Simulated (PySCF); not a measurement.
**CH8Ge3O2 (SMILES O=[C](O)[GeH]([GeH3])[GeH3]): density, localisation and related maps**

| atom | x (Å) | y (Å) | z (Å) |
| --- | --- | --- | --- |
| O | -1.2683 | -2.3560 | 1.3339 |
| C | -1.0442 | -1.5004 | 0.5248 |
| O | -1.6236 | -1.4619 | -0.6802 |
| Ge | 0.1818 | 0.0468 | 0.7046 |
| Ge | -1.0259 | 1.9706 | -0.0598 |
| Ge | 2.2524 | -0.4109 | -0.4160 |
| H | -2.2336 | -2.2097 | -0.8104 |
| H | 0.4546 | 0.1346 | 2.1962 |
| H | -2.3140 | 2.1797 | 0.6802 |
| H | -0.2669 | 3.2573 | 0.0853 |
| H | -1.4026 | 1.8934 | -1.5083 |
| H | 3.2443 | 0.7062 | -0.2661 |
| H | 2.1006 | -0.6088 | -1.8964 |
| H | 2.9449 | -1.6412 | 0.0900 |

Geometry: GFN2-xTB.

Level of theory: PySCF 2.14.0, CAM-B3LYP/def2-SVPD, SCF density, gas phase.

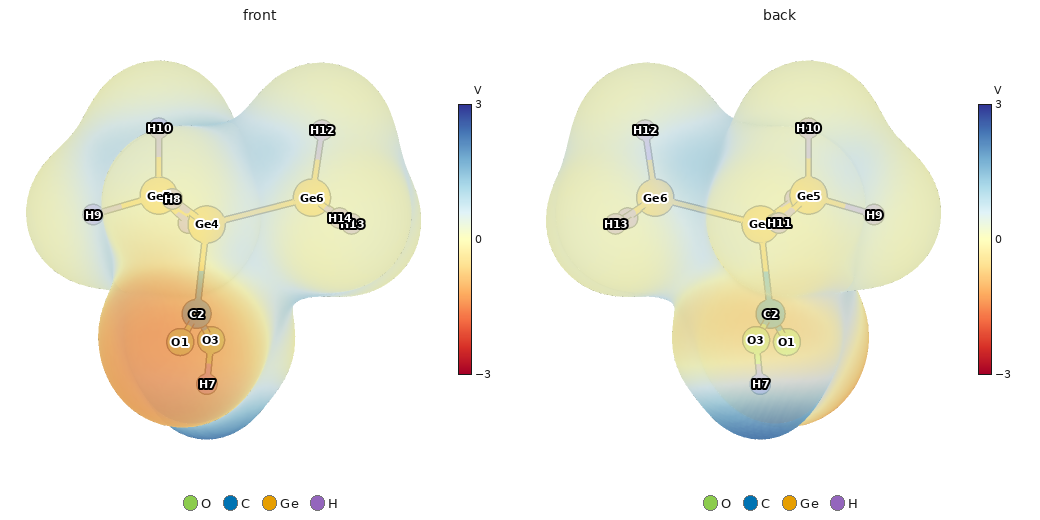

Figure 1. The electrostatic potential painted on the density surface at 0.001 e/bohr³, seen from the front and from behind; red is negative and blue positive.

> Where is the surface potential most negative and most positive?

The most negative region (about −1.4 V, or −32 kcal/mol for a unit charge) lies over O1, the most positive (about +2.2 V, or +51 kcal/mol for a unit charge) over H7. O1 is a likely acceptor of a hydrogen bond.

> How polar is the molecule by this calculation?

Its dipole moment is 1.67 D.

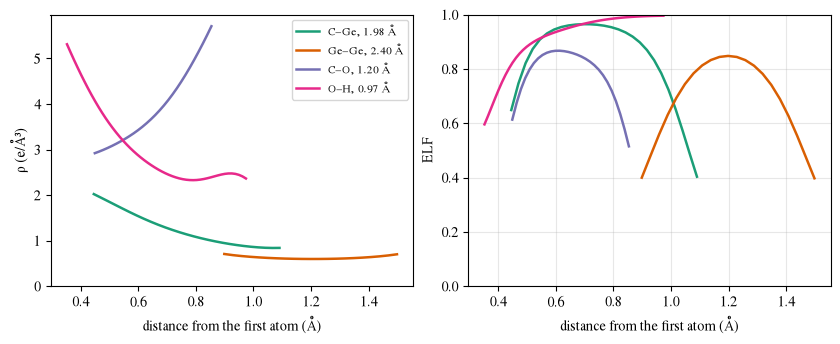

Figure 2. Total electron density and ELF along straight lines between neighbouring atoms. The curves leave out the atomic cores.

> Compare the contacts.

C–Ge (1.98 Å): ρ at the midpoint is about 0.87 e/Å³; the ELF peaks at about 0.95 in the valence shell of C, 0.7 Å from its nucleus, and is about 0.70 at the midpoint.
Ge–Ge (2.40 Å): the density is about 0.6 e/Å³ at the midpoint; the ELF peaks at about 0.85 between the atoms: a covalent bond.
C–O (1.20 Å): the density is about 3.4 e/Å³ at the midpoint; the ELF peaks at about 0.85 between the atoms; a multiple bond.
O–H (0.97 Å): ρ is about 3.7 e/Å³ halfway; the ELF climbs to about 1 towards the hydrogen, as it does in any bond to H: a covalent bond by its length.

Cost: the TDDFT CAM-B3LYP/def2-SVPD run behind this (14 atoms in its input) took 2.1 min on one thread of Arm Neoverse V1, with a peak memory of 1.2 GiB. The host was shared with other jobs, which can slow a run.
